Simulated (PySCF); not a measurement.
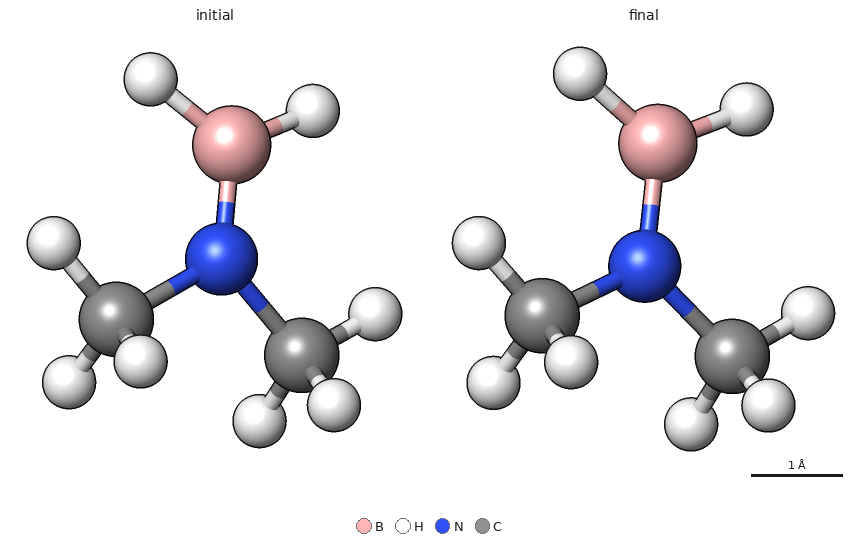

The structure of C$_{2}$H$_{8}$BN before (left) and after (right) a relaxation, at one scale.

A ball-and-stick model, seen at a tilt.

The start comes from GFN2-xTB. Its atoms were then displaced at random by about 0.03 Å.

Level of theory: PySCF 2.14.0, density-fitted response routines, PBE0-D3(BJ)/def2-SVP geometry optimisation, gas phase. 

Q: Summarise the run.

A: After 6 geometry steps the energy has fallen by 0.684 eV. The largest move after the best rigid fit is that of the N atom, 0.11 Å. By element the largest moves are N 0.11 Å, H 0.09 Å, B 0.08 Å, C 0.06 Å. Among the contacts that change: B–N 1.286 → 1.392 Å, C–H 1.049 → 1.097 Å, C–N 1.488 → 1.444 Å, C–H 1.063 → 1.105 Å. Among the angles between lasting bonds that change: C–N–C 106.5° → 113.6°, H–C–H 103.7° → 108.6°, N–C–H 105.2° → 110.1°.

Time and hardware: the PBE0-D3(BJ)/def2-SVP geometry optimisation behind this (12 atoms in its input) needed 18 s of wall time on one thread of Arm Neoverse V1, with a peak memory of 0.37 GiB. The host was shared with other jobs, which can slow a run.
